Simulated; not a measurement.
# ReOsC3: a trial structure relaxed, part 2 of 2

Aim: relax a trial structure of ReOsC3 and see where it ends.

DFT PBE, scalar-relativistic, plane waves, PAW. The steps go on from the part before.

**4. Spin check on a coarse mesh**

Contents of input.yaml:

```yaml
crystal:
  lattice:
    - [3.9424536955, 0.0, 0.0]
    - [0.0, 3.9424536955, 0.0]
    - [0.0, 0.0, 3.9424536955]
  atoms:
    - { symbol: Re, position: [0.5, 0.5, 0.5], spin: 1.0 }
    - { symbol: Os, position: [0.0, 0.0, 0.0], spin: 1.0 }
    - { symbol: C, position: [0.5, 0.5, 0.0] }
    - { symbol: C, position: [0.0, 0.5, 0.5] }
    - { symbol: C, position: [0.5, 0.0, 0.5] }
basis:
  ecutwfc: 420
kpoints:
  mp_grid: { grid: [4, 4, 4] }
hamiltonian:
  xc: pbe
scf:
  occupations: { method: gaussian, width: 0.1 }
  lower_state_search: "off"
output:
  forces: true
  stress: true
  eigenvalues: true
  populations: true
magnetization:
  spin_polarized: true
```

The run is started by

```
$ dft run input.yaml --threads 1 --pin off --max-ram 2048MiB --backend cpu --events-out ev --progress --plain --runs-dir out
```

Standard output, cut to the lines that bear on the results:

```text
[...]
SCF converged after 24 iterations
Magnetization: 1.9832 μB (22.4916 up, 20.5084 down)
Absolute magnetization: 2.7328 μB (∫|ρ↑−ρ↓|, with the PAW one-centre terms)
Spin contamination: 0.1828 ħ² per cell (⟨S²⟩ above its minimum at these occupations)
Per-site moments (μB) at R_I (Å): [(0.1527377406563554, 0.813131074696875), (1.797744646576855, 1.149940993823331), (-0.06208061563777846, 0.813131074696875), (-0.06208061563777862, 0.813131074696875), (-0.062080615637778454, 0.813131074696875)]
Free energy (F): -22993.107414 eV
[...]
E sigma→0 (E₀):  -22993.098107 eV
Entropy (-TS):   -0.018614 eV (-3.723 meV/atom)
Fermi energy:    14.400353 eV
[...]
--- Forces (eV/Å), atoms counted from 1 ---
  atom   1  Re     0.00000000     0.00000000     0.00000000
  atom   2  Os    -0.00000000     0.00000000     0.00000000
  atom   3  C      0.00000000     0.00000000     0.00000000
  atom   4  C      0.00000000    -0.00000000     0.00000000
  atom   5  C     -0.00000000    -0.00000000     0.00000000
[...]
--- Stress (GPa, compression-positive) ---
        4.172932      -0.000000       0.000000
        0.000000       4.172932       0.000000
        0.000000       0.000000       4.172932
  P = ⅓ Tr σ = 4.1729 GPa (41.729 kbar)
--- Band table (eV; the first three rows and the last of 20) ---
[...]
--- Löwdin populations: 5 sites ---
  site symbol       q [e]    m [muB]
     0     Re     13.9933     0.2775
     1     Os     15.1181     2.0494
     2      C      4.5807    -0.1157
     3      C      4.5807    -0.1157
     4      C      4.5807    -0.1157
  spilling = 0.003409 (of n_electrons = 43.000000)
```

It took 3.9 s on 1 thread of Intel Xeon 6975P-C (Granite Rapids), shared host; peak memory 0.39 GiB.

Per atom:

```
atom  moment in the atom's sphere (μB)  Löwdin electrons
 Re1                              0.15             13.99
 Os2                              1.80             15.12
  C3                             -0.06              4.58
  C4                             -0.06              4.58
  C5                             -0.06              4.58
```

The same cell is solved with trial moments on Os and Re. The largest site moment that stays is 1.80 μB and the cell's total 1.98 μB. The workflow keeps spin only above 0.25 μB on a site, so spin is kept from here on.

**5. Final relaxation**

The end of the coarse run is made exact in the group found at a tolerance of 0.06 Å and reduced to its primitive cell.

Contents of input.yaml:

```yaml
crystal:
  lattice:
    - [3.9424536955, 0.0, 0.0]
    - [0.0, 3.9424536955, 0.0]
    - [0.0, 0.0, 3.9424536955]
  atoms:
    - { symbol: Re, position: [0.5, 0.5, 0.5], spin: 0.17 }
    - { symbol: Os, position: [0.0, 0.0, 0.0], spin: 1.98 }
    - { symbol: C, position: [0.5, 0.5, 0.0] }
    - { symbol: C, position: [0.0, 0.5, 0.5] }
    - { symbol: C, position: [0.5, 0.0, 0.5] }
basis:
  ecutwfc: 420
kpoints:
  mp_grid: { grid: [10, 10, 10] }
hamiltonian:
  xc: pbe
scf:
  occupations: { method: gaussian, width: 0.1 }
output:
  forces: true
  stress: true
  eigenvalues: true
  populations: true
  write_density: true
  write_potential: true
  elf: true
  volumetric_format: npy
magnetization:
  spin_polarized: true
relax:
  adjacent_minimum: "off"
  f_tol: 0.01
  max_steps: 80
  cell: { stress_tol: 0.05 }
```

The run is started by

```
$ dft run input.yaml --threads 1 --pin off --max-ram 2048MiB --backend cpu --events-out ev --progress --plain --runs-dir out
```

Standard output:

```text
Warning: RAYON_NUM_THREADS=1 ignored (pool sized by the plan → 1); use --threads N
[... 10 set-up lines as earlier in the session ...]
Crystal: 5 atoms, lattice volume = 61.277 Å³
Basis set: ecut = 420 eV, 1213 PW (Γ), exchange–correlation on 54×54×54 points (8 copies of the dense FFT grid, shifted against one another)
Bands: 28, of which v1, the nominal top of the filled ones, is band 22 counted from 1 (21 counted from 0)
[... 2 set-up lines as earlier in the session ...]
Magnetic group: BNS 221.92 (UNI 1594), of the structure as read, at distance tolerance 3.9e-5 Å
k-points: 56 of 1000
[... 7 set-up lines as earlier in the session ...]
Initial density: superposition of atomic densities (chi_scale 0.1, normalization cell, long waves kept (reshape's long-wave potential 0.01 eV rms))
Starting moments: Σ|m| = 2.15 μB on 2 of 5 sites
[... 2 set-up lines as earlier in the session ...]
SCF iter   1: F=—  HF=-22996.756375 eV  |F-HF|=—  |Δ(HF+E_count)|=         —  Δρ=7.71e-2 (↑6.94e-2 ↓7.71e-2)  dr2=2.36e1  dr2_m=2.65e-2  M=1.931 μB ∫|m|=2.394 μB  β_m=0.30  ethr=3.10e-3  ⟨swp⟩=5.4  Hψ=25125  notcnv=0  defer=32
Mixer restart at iter 1: flushing history
automatic band count: the SCF goes on with 33 bands, as 28 were too few: the levels above may hold too much charge
preconditioner: auto → Kerker (q_TF=auto, 2.572 Å⁻¹)  [metal: Δε(μ)=0.003 eV  Ē_g=9.992 eV  σ=0.100 eV  W_gap=0.02  n_scr=18 (ndim 8)  ℏωp=24.6 eV  f_vac=0.000  D(μ)=3.51/eV (n_scr^D=32)]
spin=Collinear: Kerker preconditioning applied to the charge; magnetization (m = ρ↑ − ρ↓) channel mixes plain (no charge-response kernel on spin).
SCF iter   2: F=—  HF=-22994.161459 eV  |F-HF|=—  |Δ(HF+E_count)|=    2.59e0  Δρ=4.64e-2 (↑4.07e-2 ↓4.64e-2)  dr2=8.29e0  dr2_m=2.23e-2  M=1.916 μB ∫|m|=2.451 μB  β_m=0.49  ethr=3.10e-3  ⟨swp⟩=2.4  Hψ=6821  notcnv=0  defer=396
SCF iter   3: F=—  HF=-22992.415914 eV  |F-HF|=—  |Δ(HF+E_count)|=    1.75e0  Δρ=1.73e-2 (↑1.73e-2 ↓1.52e-2)  dr2=5.43e-1  dr2_m=2.01e-2  M=1.951 μB ∫|m|=2.528 μB  β_m=0.75  ethr=3.10e-3  ⟨swp⟩=2.2  Hψ=6397  notcnv=0  defer=398
SCF iter   4: F=—  HF=-22992.960860 eV  |F-HF|=—  |Δ(HF+E_count)|=   5.45e-1  Δρ=5.93e-3 (↑5.39e-3 ↓5.93e-3)  dr2=4.12e-2  dr2_m=3.94e-3  M=1.878 μB ∫|m|=2.519 μB  β_m=0.87  ethr=1.26e-3  ⟨swp⟩=2.5  Hψ=6845  notcnv=0  defer=408
SCF iter   5: F=—  HF=-22993.009025 eV  |F-HF|=—  |Δ(HF+E_count)|=         —  Δρ=5.17e-3 (↑2.49e-3 ↓5.17e-3)  dr2=2.06e-2  dr2_m=6.71e-3  M=1.692 μB ∫|m|=2.379 μB  β_m=0.87  ethr=9.58e-5  ⟨swp⟩=2.2  Hψ=6196  notcnv=0  defer=408
Mixer restart at iter 5: flushing history
SCF iter   6: F=—  HF=-22993.003624 eV  |F-HF|=—  |Δ(HF+E_count)|=   5.40e-3  Δρ=1.10e-3 (↑1.10e-3 ↓1.02e-3)  dr2=1.43e-3  dr2_m=1.88e-4  M=1.687 μB ∫|m|=2.376 μB  β_m=0.91  ethr=4.79e-5  ⟨swp⟩=1.9  Hψ=4430  notcnv=0  defer=406
SCF iter   7: F=—  HF=-22993.005355 eV  |F-HF|=—  |Δ(HF+E_count)|=         —  Δρ=4.00e-4 (↑3.29e-4 ↓4.00e-4)  dr2=4.13e-4  dr2_m=1.10e-5  M=1.687 μB ∫|m|=2.377 μB  β_m=0.91  ethr=3.33e-6  ⟨swp⟩=2.0  Hψ=6122  notcnv=0  defer=406
Mixer restart at iter 7: flushing history
SCF iter   8: F=—  HF=-22993.005728 eV  |F-HF|=—  |Δ(HF+E_count)|=   3.73e-4  Δρ=2.05e-4 (↑1.51e-4 ↓2.05e-4)  dr2=1.43e-4  dr2_m=2.59e-6  M=1.687 μB ∫|m|=2.377 μB  β_m=0.95  ethr=9.60e-7  ⟨swp⟩=2.2  Hψ=4902  notcnv=0  defer=406
SCF iter   9: F=—  HF=-22993.005687 eV  |F-HF|=—  |Δ(HF+E_count)|=   4.10e-5  Δρ=2.55e-4 (↑9.79e-5 ↓2.55e-4)  dr2=7.54e-5  dr2_m=1.19e-5  M=1.682 μB ∫|m|=2.370 μB  β_m=0.91  ethr=3.32e-7  ⟨swp⟩=2.0  Hψ=5229  notcnv=0  defer=406
SCF iter  10: F=—  HF=-22993.005502 eV  |F-HF|=—  |Δ(HF+E_count)|=   1.85e-4  Δρ=1.54e-4 (↑6.04e-5 ↓1.54e-4)  dr2=2.99e-5  dr2_m=4.67e-6  M=1.681 μB ∫|m|=2.368 μB  β_m=0.96  ethr=1.75e-7  ⟨swp⟩=1.6  Hψ=3929  notcnv=0  defer=406
SCF iter  11: F=—  HF=-22993.005506 eV  |F-HF|=—  |Δ(HF+E_count)|=   3.97e-6  Δρ=3.32e-5 (↑1.45e-5 ↓3.32e-5)  dr2=1.54e-6  dr2_m=2.01e-7  M=1.681 μB ∫|m|=2.368 μB  β_m=0.94  ethr=6.95e-8  ⟨swp⟩=1.8  Hψ=4205  notcnv=0  defer=406
SCF iter  12: F=—  HF=-22993.005506 eV  |F-HF|=—  |Δ(HF+E_count)|=   3.62e-7  Δρ=5.47e-6 (↑5.47e-6 ↓3.75e-6)  dr2=4.94e-8  dr2_m=2.54e-9  M=1.681 μB ∫|m|=2.367 μB  β_m=0.97  ethr=3.59e-9  ⟨swp⟩=2.2  Hψ=4827  notcnv=0  defer=406
SCF iter  13: F=—  HF=-22993.005506 eV  |F-HF|=—  |Δ(HF+E_count)|=   2.70e-8  Δρ=3.92e-6 (↑2.25e-6 ↓3.92e-6)  dr2=3.01e-8  dr2_m=2.52e-9  M=1.681 μB ∫|m|=2.367 μB  β_m=0.99  ethr=1.15e-10  ⟨swp⟩=2.0  Hψ=5157  notcnv=0  defer=406
SCF iter  14: F=-22993.005506 eV  HF=-22993.005506 eV  |F-HF|=2.18e-8  |Δ(HF+E_count)|=   4.46e-9  Δρ=3.00e-6 (↑1.43e-6 ↓3.00e-6)  dr2=2.43e-8  dr2_m=4.51e-10  M=1.681 μB ∫|m|=2.367 μB  ethr=7.00e-11  ⟨swp⟩=10.7  Hψ=21676  notcnv=0
SCF 1 converged in 14 iterations: F = -22993.005506 eV  dr2 = 2.43e-8
relax step   1: F+E_penalty+E_count = -22993.00550600 eV  Δ(F+E_penalty+E_count) = +0.000e0 eV  max|allowed force component| = 2.848e-29 eV/Å  Δτ_max = 0.0000 Å  P = +4.666 GPa  Ω = 61.277 Å³  (14 SCF iters, dr2 threshold 1.00e-7 eV, accepted)
[... 19 lines left out ...]
relax step   2: F+E_penalty+E_count = -22993.02263546 eV  Δ(F+E_penalty+E_count) = -1.713e-2 eV  max|allowed force component| = 4.077e-30 eV/Å  Δτ_max = 0.0000 Å  P = -0.425 GPa  Ω = 62.830 Å³  energy of the carried Pulay correction = -2.901e-3 eV  (9 SCF iters, dr2 threshold 5.00e-7 eV, accepted)
[... 11 lines left out ...]
relax step   3: F+E_penalty+E_count = -22993.02306118 eV  Δ(F+E_penalty+E_count) = -4.257e-4 eV  max|allowed force component| = 2.432e-30 eV/Å  Δτ_max = 0.0000 Å  P = -0.011 GPa  Ω = 62.698 Å³  energy of the carried Pulay correction = -2.656e-3 eV  (7 SCF iters, dr2 threshold 4.52e-7 eV, accepted)
[... 14 lines left out ...]
relax step   4: F+E_penalty+E_count = -22993.02597395 eV  Δ(F+E_penalty+E_count) = -2.913e-3 eV  max|allowed force component| = 9.006e-30 eV/Å  Δτ_max = 0.0000 Å  P = +0.044 GPa  Ω = 62.698 Å³  stress off target by 4.40e-2 GPa  SCF on the basis re-selected at this cell (its energy is not comparable with the rows above)  (10 SCF iters)
basis re-selected at this cell: Δ(F+E_penalty+E_count) = -2.913e-3 eV, ΔP = +0.055 GPa vs the last step (what re-selecting the basis moved, of the pressure what is left beyond the Pulay correction that the steps carried, after the strain that the cell walked since its last selection, with what the two solves' SCF thresholds leave and, on support functions, any second-order correction that the steps lacked; it is no measure of the basis error at this ecutwfc). This SCF's stress stands 4.40e-2 GPa from its target on what of the cell is left free (relax.cell.stress_tol is 5.00e-2 GPa) and its largest allowed force component is 9.01e-30 eV/Å (relax.f_tol is 1.00e-2 eV/Å): within both
SCF converged after 10 iterations
Magnetization: 1.8586 μB (22.4293 up, 20.5707 down)
Absolute magnetization: 2.6090 μB (∫|ρ↑−ρ↓|, with the PAW one-centre terms)
Spin contamination: 0.1829 ħ² per cell (⟨S²⟩ above its minimum at these occupations)
Per-site moments (μB) at R_I (Å): [(0.13926680477645315, 0.8193650484906148), (1.7322518006038468, 1.158757164109916), (-0.06755615963935371, 0.8193650484906148), (-0.06755615963935378, 0.8193650484906148), (-0.06755615963935403, 0.8193650484906148)]
Free energy (F): -22993.025974 eV
Harris-Foulkes:  -22993.025974 eV  (|F-HF|=1.46e-11)
Internal energy: -22992.998438 eV  (E = F + TS)
E sigma→0 (E₀):  -22993.012206 eV
Entropy (-TS):   -0.027536 eV (-5.507 meV/atom)
Fermi energy:    13.955330 eV
--- Per-component energies (eV) ---
  E_band       = -385.448628
  E_kinetic    = 1356.522782
  E_local      = -2688.257651  (includes V_loc(G=0)·N_el)
  E_nonlocal   = 125.358743
  E_hartree    = 973.428938
  E_xc         = -808.346281
  E_vxc        = -757.360278  (∫ρ·V_xc dr)
  E_paw        = -17964.559099  (= ΣΔE_a)
  E_vpaw       = -368.570133  (= ΣTr[D̂ρ^β])
  E_aug_tail   = -0.000110  (compensation charges beyond the density's cutoff)
  E_ewald      = -3987.145761
  E_smearing   = -0.027536  (= −TS)
  E_closure    = 0.000000  (closes the sum)
  Σ components = -22993.025974   (vs F -22993.025974, Δ=0.00e0)
--- Forces (eV/Å), atoms counted from 1 ---
  atom   1  Re     0.00000000     0.00000000     0.00000000
  atom   2  Os    -0.00000000    -0.00000000    -0.00000000
  atom   3  C      0.00000000     0.00000000     0.00000000
  atom   4  C     -0.00000000     0.00000000     0.00000000
  atom   5  C      0.00000000    -0.00000000    -0.00000000
  max |Σ_I F_I| component: 1.28e-29 eV/Å
--- Stress (GPa, compression-positive) ---
        0.043993      -0.000000       0.000000
        0.000000       0.043993       0.000000
        0.000000       0.000000       0.043993
  P = ⅓ Tr σ = 0.0440 GPa (0.440 kbar)
--- Band table (eV; the first three rows and the last of 112) ---
  k-point 0 ↑: bands = ["-72.2337", "-66.5044", "-31.7838", "-31.7838", "-31.7838", "-28.5223", "-28.5223", "-28.5223", "0.4727", "3.3003", "3.3003", "10.7262", "10.7262", "10.7262", "11.4019", "11.4019", "11.4019", "12.1589", "12.1589", "13.5411", "13.5411", "13.5411", "14.1281", "14.1281", "14.1281", "14.9670", "15.2847", "15.2847", "15.2847", "19.2358", "19.2358", "26.5008", "26.5008"]
[... 3 lines left out ...]
--- Relaxed structure (3 steps of the walk, 3 accepted, 1 SCFs on fresh bases) ---
  F+E_penalty+E_count = -22993.02597395 eV   max|allowed force component| = 9.006e-30 eV/Å   (the final SCF, on the basis selected at the relaxed cell)
  cell:  # Å, volume = 62.6975 Å³
    - [3.972679022984799, 3.861890773901488e-34, 0.0]
    - [6.429797366417802e-34, 3.972679022984799, 0.0]
    - [-1.2839532962581572e-34, 0.0, 3.972679022984799]
  atoms:
    - { symbol: Re, position: [0.5, 0.5, 0.5] }
    - { symbol: Os, position: [-4.274466693858889e-36, 4.4271262186094515e-36, 1.908244059764444e-37] }
    - { symbol: C, position: [0.5, 0.5, -1.908244059751254e-37] }
    - { symbol: C, position: [8.14184132156656e-37, 0.5, 0.5] }
    - { symbol: C, position: [0.5, -2.44255239647669e-36, 0.5] }
--- Löwdin populations: 5 sites ---
  site symbol       q [e]    m [muB]
     0     Re     13.9713     0.2507
     1     Os     15.1393     1.9737
     2      C      4.5809    -0.1230
     3      C      4.5809    -0.1230
     4      C      4.5809    -0.1230
  spilling = 0.003413 (of n_electrons = 43.000000)
```

It took 36 s on 1 thread of Intel Xeon 6975P-C (Granite Rapids), shared host; peak memory 0.54 GiB.

Step by step:

```
step  energy from step 1 (eV/cell)  largest force component (eV/Å)  pressure (GPa)  volume (Å³)
   1                        0.0000                          0.0000            4.67        61.28
   2                       -0.0171                          0.0000           -0.43        62.83
   3                       -0.0176                          0.0000           -0.01        62.70
   4                       -0.0205                          0.0000            0.04        62.70
```

Step 1 is the start. Step 4 repeats the geometry before it on a plane-wave basis chosen anew for that cell, so its energy need not be comparable with the rows above.

|  | before | after | change |
| --- | --- | --- | --- |
| a (Å) | 3.942 | 3.973 | +0.8 % |
| b (Å) | 3.942 | 3.973 | +0.8 % |
| c (Å) | 3.942 | 3.973 | +0.8 % |
| volume (Å³/atom) | 12.26 | 12.54 | +2.3 % |
| shortest distance (Å) | 1.971 | 1.986 | +0.8 % |
| space group (0.01 Å) | Pm-3m | Pm-3m | same |

Forces and stress were held to the start's 48 operations: a distortion of lower symmetry was not tested.

Site by site:

```
atom  moment in the atom's sphere (μB)  Löwdin electrons
 Re1                              0.14             13.97
 Os2                              1.73             15.14
  C3                             -0.07              4.58
  C4                             -0.07              4.58
  C5                             -0.07              4.58
```

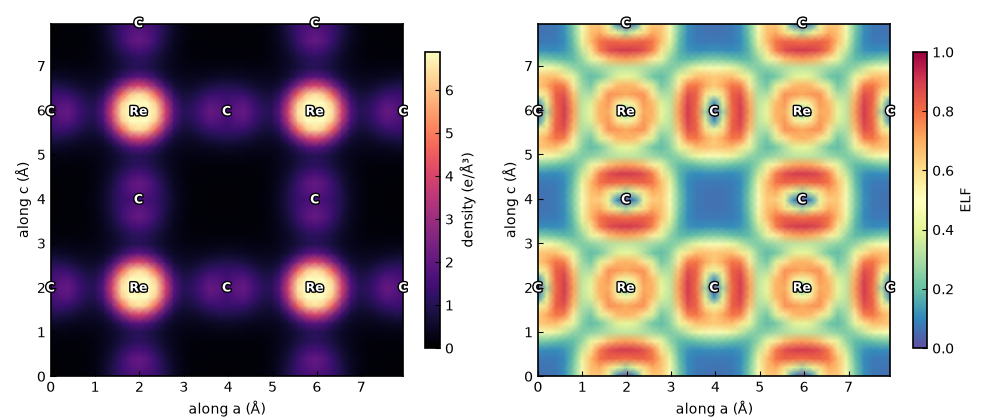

Density (left) and ELF (right) in a lattice plane of the grid's cell (edges 3.97 and 3.97 Å, at 0.500 of the third edge), which holds Re and C. Only atoms in the plane are labelled. Both are smooth fields of the valence electrons: close to the nuclei they are not physical.

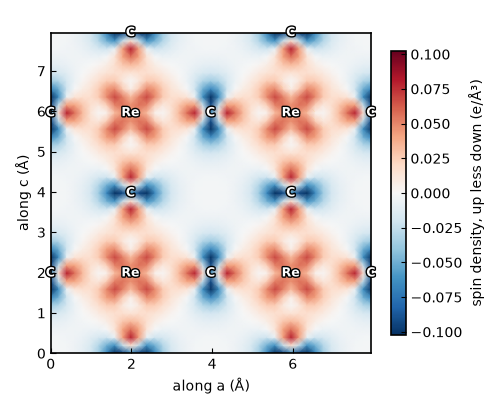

Spin density in a lattice plane of the grid's cell (edges 3.97 and 3.97 Å, at 0.500 of the third edge), which holds Re and C.

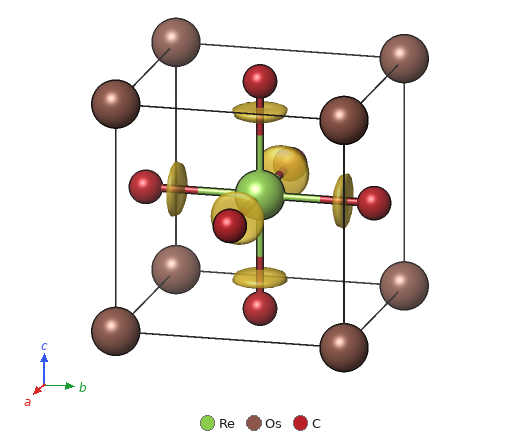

Surface of ELF = 0.85, drawn in one cell.

Maxima of ELF outside the ion cores: 0.91 in the shell around C, 0.6 Å from C.

**6. A run with other settings**

Contents of input.yaml:

```yaml
crystal:
  lattice:
    - [3.972679023, 0.0, 0.0]
    - [0.0, 3.972679023, 0.0]
    - [0.0, 0.0, 3.972679023]
  atoms:
    - { symbol: Re, position: [0.5, 0.5, 0.5], spin: 0.17 }
    - { symbol: Os, position: [0.0, 0.0, 0.0], spin: 1.98 }
    - { symbol: C, position: [0.5, 0.5, 0.0] }
    - { symbol: C, position: [0.0, 0.5, 0.5] }
    - { symbol: C, position: [0.5, 0.0, 0.5] }
basis:
  ecutwfc: 420
kpoints:
  mp_grid: { grid: [10, 10, 10] }
hamiltonian:
  xc: pbe
scf:
  occupations: { method: gaussian, width: 0.1 }
  max_iter: 50
output:
  forces: true
  eigenvalues: true
  stress: true
magnetization:
  spin_polarized: true
total_charge: 0.5
```

The run is started by

```
$ dft run input.yaml --threads 1 --pin off --max-ram 2048MiB --backend cpu --events-out ev --progress --plain --runs-dir out
```

Standard output, cut to the lines that bear on the results:

```text
Warning: RAYON_NUM_THREADS=1 ignored (pool sized by the plan → 1); use --threads N
[...]
[... 5 set-up lines as earlier in the session ...]
[...]
Crystal: 5 atoms, lattice volume = 62.698 Å³
Basis set: ecut = 420 eV, 1237 PW (Γ), exchange–correlation on 54×54×54 points (8 copies of the dense FFT grid, shifted against one another)
Bands: 28, of which v1, the nominal top of the filled ones, is band 21 counted from 1 (20 counted from 0)
[... 1 set-up line as earlier in the session ...]
Space group: Pm-3m (ITA 221), of the structure as read, at distance tolerance 4.0e-5 Å
[...]
Spin contamination: 0.2136 ħ² per cell (⟨S²⟩ above its minimum at these occupations)
Per-site moments (μB) at R_I (Å): [(0.15410512649303815, 0.81936504849375), (2.114639105000527, 1.15875716411435), (-0.06081005450552382, 0.81936504849375), (-0.060810054505524, 0.81936504849375), (-0.06081005450552392, 0.81936504849375)]
Free energy (F): -22999.978100 eV
[...]
E sigma→0 (E₀):  -22999.964746 eV
Entropy (-TS):   -0.026708 eV (-5.342 meV/atom)
Fermi energy:    13.853987 eV
[...]
--- Forces (eV/Å), atoms counted from 1 ---
  atom   1  Re     0.00000000    -0.00000000     0.00000000
  atom   2  Os    -0.00000000    -0.00000000    -0.00000000
  atom   3  C     -0.00000000     0.00000000    -0.00000000
  atom   4  C      0.00000000    -0.00000000     0.00000000
  atom   5  C     -0.00000000    -0.00000000     0.00000000
[...]
--- Stress (GPa, compression-positive) ---
        3.237609      -0.000000       0.000000
        0.000000       3.237609       0.000000
        0.000000       0.000000       3.237609
  P = ⅓ Tr σ = 3.2376 GPa (32.376 kbar)
--- Band table (eV; the first three rows and the last of 112) ---
[...]
```

Run time: 8.1 s. Hardware: 1 thread of Intel Xeon 6975P-C (Granite Rapids), shared host; peak memory 0.5 GiB.

**7. Checking the result**

The run converged and reported no error. That alone doesn't make the input a sound one.

In the input, total_charge is 0.5. With this charge the calculation describes a differently charged system.

The way back: delete total_charge (the default then holds).

```
    run     ending   energy change  pressure (GPa)  gap (eV)  abs. moment (μB)  force (eV/Å)  cycles   time
 step 5  converged               -             0.0      0.00              2.61          0.00       -   36 s
altered  converged  not comparable             3.2      0.00              3.10          0.00      13  8.1 s
```

After a change of charge the difference of the totals has no physical meaning; the pressure goes from 0.0 to 3.2 GPa and the absolute moment goes from 2.61 to 3.10 μB. A charged periodic cell is neutralised by a uniform background, so its energy and pressure also depend on the cell's size.

**8. Outcome**

What follows sums up all 2 parts. Changes of volume or cell count from the first structure of part 1.

```
                              quantity                                                                      value
symmetry at the end (tolerance 0.05 Å)                                                space group Pm-3m (No. 221)
                     conventional cell  a = 3.973 Å, b = 3.973 Å, c = 3.973 Å, α = 90.00°, β = 90.00°, γ = 90.00°
                                volume                                                              12.54 Å³/atom
              energy over the elements                                                              +2.49 eV/atom
                       gap on the mesh                                                               none (metal)
                          total moment                                                               1.86 μB/cell
```

In words: The space group Pm-3m (No. 221) is kept, and the volume per atom grows by 9.0 % from the first guess. The formation energy is positive, so the separate elements lie lower. No finished test with a distortion of lower symmetry is shown, so the end may be a saddle point. The runs treat Os, Re without spin-orbit coupling. Other magnetic orders were not searched.
